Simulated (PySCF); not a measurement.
NMR shielding calculation of C$_{6}$H$_{5}$ClO

- system: C$_{6}$H$_{5}$ClO, SMILES Oc1ccccc1Cl
- method: GIAO KT2/pcSseg-1 NMR shielding, non-relativistic, gas phase (PySCF 2.14.0)

The geometry comes from this level: GFN2-xTB, MD frame at 1599 fs, 300 K. Figures and captions count atoms from 1; the log counts them from 0 in places.

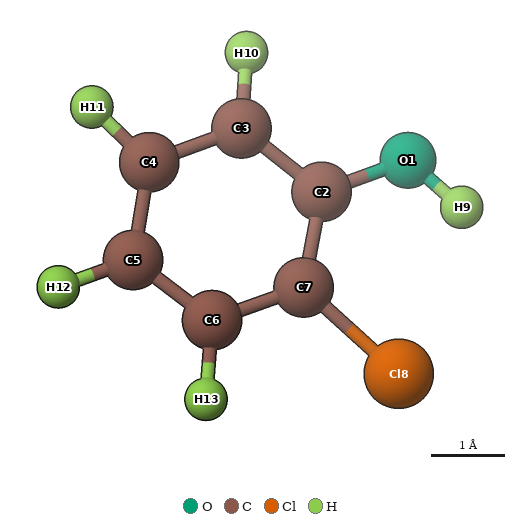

Fig. 1: The structure (ball-and-stick view, seen at a tilt; atoms are numbered from 1 in the order of the input). Bond lengths as drawn: C–C 1.36 to 1.41 Å, C–Cl 1.76 Å, C–H 1.10 to 1.14 Å, C–O 1.33 Å and H–O 0.99 Å.

**Summary**

```tsv
quantity	value
outcome	converged
total energy	−775.670162 hartree
HOMO	−5.78 eV
LUMO	−1.39 eV
dipole moment	0.41 D
isotropic shielding, O	203.9 ppm
isotropic shielding, C	35.8 to 72.8 ppm
isotropic shielding, Cl	765.3 ppm
isotropic shielding, H	23.8 to 25.6 ppm
hardware	1 CPU thread, shared host
wall time	29 s
peak memory	0.66 GiB
```

**Input**
```
{"job": {"kind": "nmr", "xc": "KT2", "basis": "pcSseg-1", "pop": false}, "charge": 0, "multiplicity": 1}
O     -2.347902    -2.711260    -0.679746
C     -1.401180    -2.021484    -1.302787
C     -1.182374    -0.666296    -1.011145
C     -0.141922     0.044812    -1.610724
C      0.742680    -0.582536    -2.458022
C      0.443596    -1.844637    -2.881926
C     -0.598316    -2.543606    -2.331889
Cl    -0.825954    -4.199133    -2.890573
H     -2.538548    -3.590031    -1.097543
H     -1.689609    -0.196616    -0.106625
H     -0.013218     1.056052    -1.210236
H      1.587355    -0.006874    -2.925588
H      1.071253    -2.402948    -3.613697
```

The first line tells a small driver script what to run in PySCF; the rest is the geometry in Å.

Launched with:
```bash
OMP_NUM_THREADS=1 python <driver script> task.json out
```

**Log**
```
coarse grid: 12328 points
cycle   1  E = -775.5080470008  dE =  1.284e+00  |g| = 7.578e-01  |ddm| = 3.765e+00
cycle   2  E = -775.2462727075  dE =  2.618e-01  |g| = 1.342e+00  |ddm| = 2.304e+00
cycle   3  E = -775.6094211907  dE = -3.631e-01  |g| = 2.424e-01  |ddm| = 1.818e+00
cycle   4  E = -775.6234341721  dE = -1.401e-02  |g| = 7.464e-02  |ddm| = 3.783e-01
cycle   5  E = -775.6245832126  dE = -1.149e-03  |g| = 3.732e-02  |ddm| = 1.288e-01
cycle   6  E = -775.6249096674  dE = -3.265e-04  |g| = 1.195e-02  |ddm| = 4.764e-02
cycle   7  E = -775.6249484643  dE = -3.880e-05  |g| = 3.630e-03  |ddm| = 1.632e-02
cycle   8  E = -775.6249520709  dE = -3.607e-06  |g| = 5.692e-04  |ddm| = 4.539e-03
final grid: 117064 points
cycle   9  E = -775.6700612608  dE = -2.098e-04  |g| = 2.294e-02  |ddm| = 1.115e-01
cycle  10  E = -775.6698731884  dE =  1.881e-04  |g| = 3.359e-02  |ddm| = 6.206e-02
cycle  11  E = -775.6701533253  dE = -2.801e-04  |g| = 5.490e-03  |ddm| = 4.952e-02
cycle  12  E = -775.6701586280  dE = -5.303e-06  |g| = 3.148e-03  |ddm| = 1.000e-02
cycle  13  E = -775.6701615504  dE = -2.922e-06  |g| = 3.241e-04  |ddm| = 3.805e-03
cycle  14  E = -775.6701615726  dE = -2.225e-08  |g| = 1.484e-04  |ddm| = 4.923e-04
cycle  15  E = -775.6701615771  dE = -4.455e-09  |g| = 2.548e-05  |ddm| = 1.692e-04
cycle  16  E = -775.6701615772  dE = -1.041e-10  |g| = 1.508e-05  |ddm| = 4.283e-05
```

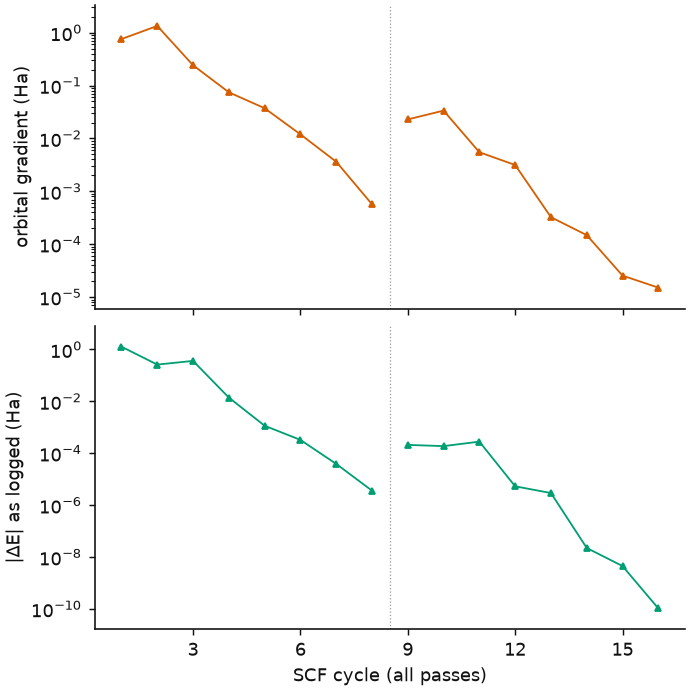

Fig. 2: Convergence of the self-consistent field: orbital gradient and size of the energy change against the SCF cycle. The dotted line marks the change from a coarse to the final integration grid. The first 8 cycles use a coarse grid, the final grid takes over at cycle 9, and the field converges after 16 cycles in all.

```
converged SCF energy = -775.6701615772

GIAO shielding tensors (ppm)
atom      isotropic    diamagn.    paramagn.     s11        s22        s33       span
  0 O      203.885     383.606    -179.721    161.268    198.872    251.515     90.247
  1 C       35.822     248.430    -212.608    -31.088     18.288    120.267    151.355
  2 C       70.009     257.731    -187.721     -5.989     61.572    154.445    160.434
  3 C       59.659     255.827    -196.168    -37.798     51.256    165.519    203.317
  4 C       72.811     253.971    -181.160    -13.399     65.253    166.579    179.978
  5 C       60.275     252.652    -192.377    -24.770     62.988    142.607    167.376
  6 C       61.795     258.920    -197.124     -1.210     82.878    103.718    104.928
  7 Cl     765.310    1145.728    -380.418    584.870    712.982    998.077    413.207
  8 H       25.574      27.863      -2.289     16.247     27.784     32.691     16.444
  9 H       23.798      31.742      -7.944     19.748     25.187     26.458      6.710
 10 H       24.267      33.389      -9.122     20.727     25.222     26.852      6.125
 11 H       24.341      29.069      -4.728     20.606     25.548     26.869      6.264
 12 H       23.862      28.043      -4.181     18.695     24.074     28.817     10.122
```

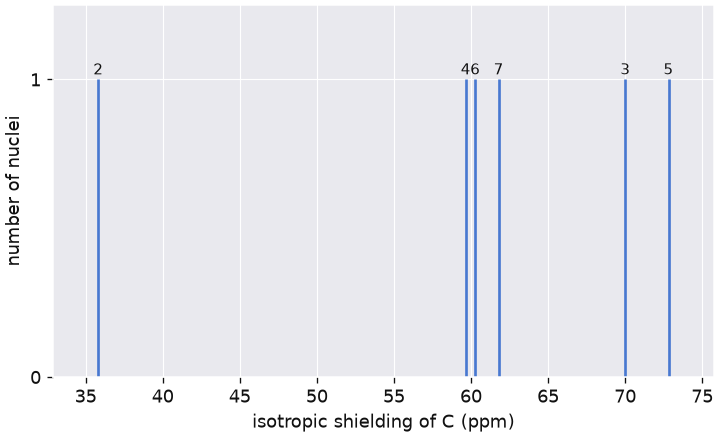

Fig. 3: Isotropic shieldings of the carbon nuclei in this fixed geometry, labelled by atom number; shielding grows to the right, so chemical shift grows to the left. The least shielded is C2 (35.8 ppm), the most shielded C5 (72.8 ppm).

Hardware used: one thread of AMD EPYC 7B13. The machine was shared with other jobs.
